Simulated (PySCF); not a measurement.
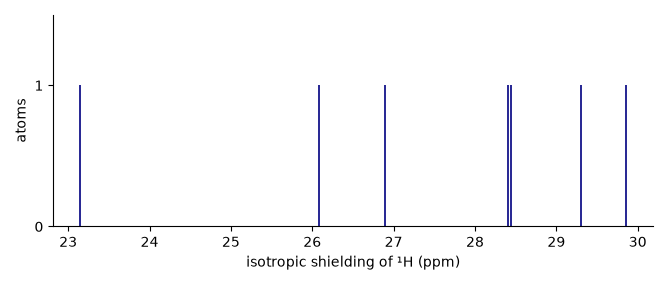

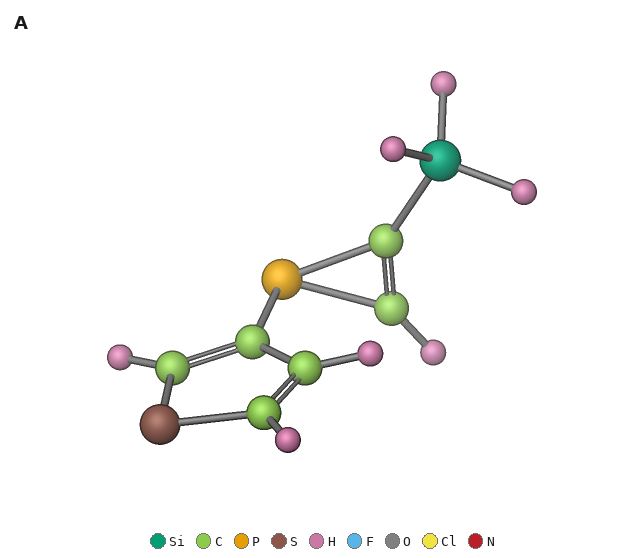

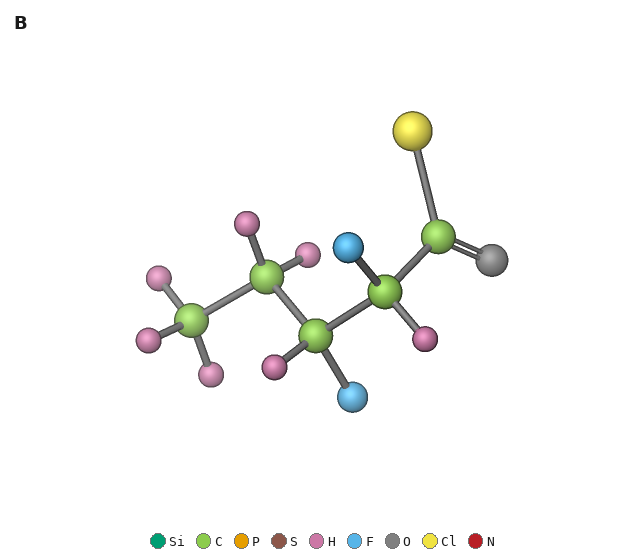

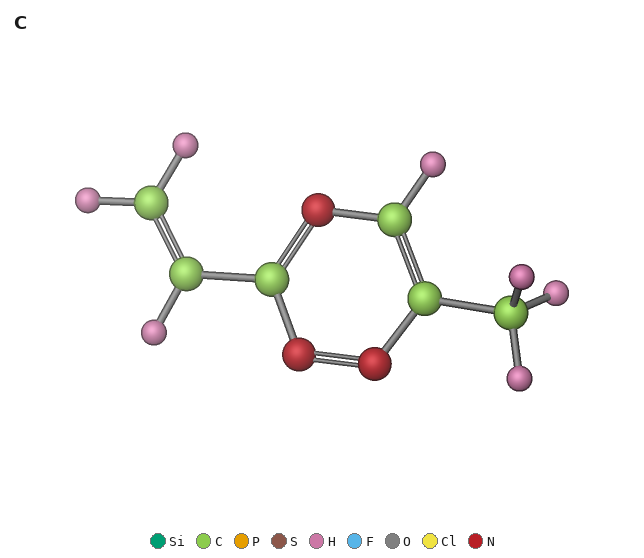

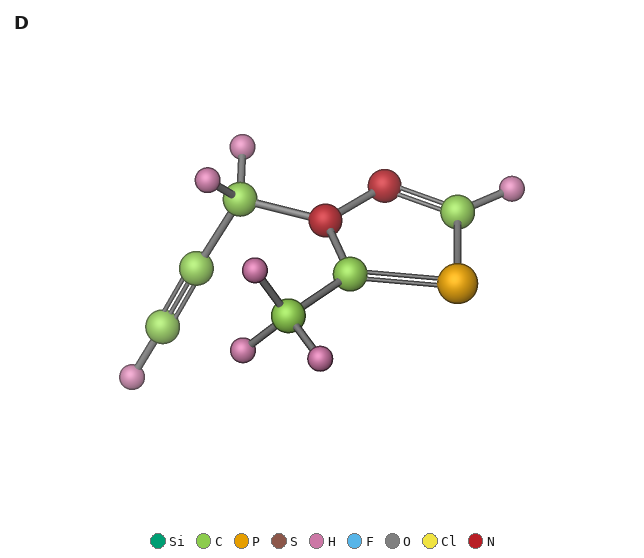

The sticks are computed shieldings of one of the molecules, for one fixed geometry (GFN2-xTB) with near-equal lines merged to their mean. Low shielding means a high chemical shift. Method: GIAO PBE0/pcSseg-1 NMR shielding, non-relativistic, gas phase (PySCF 2.14.0).

### Match the spectrum to a structure.

D, `C#CCn1ncpc1C`. Its 7 H atoms give lines at 23.15, 26.08, 26.89, 28.40, 28.44, 29.31, 29.85 ppm.

The geometry is semi-empirical. Around P, Si such bond lengths and angles can be off by a tenth of an ångström or more and by several degrees, and values that hang on the shape move with them.

Time and hardware: 4 timed runs behind this (PBE0/pcSseg-1 NMR shielding; inputs of 16 atoms) took 75 s to 2 min of wall time each, on one thread (processor not recorded).
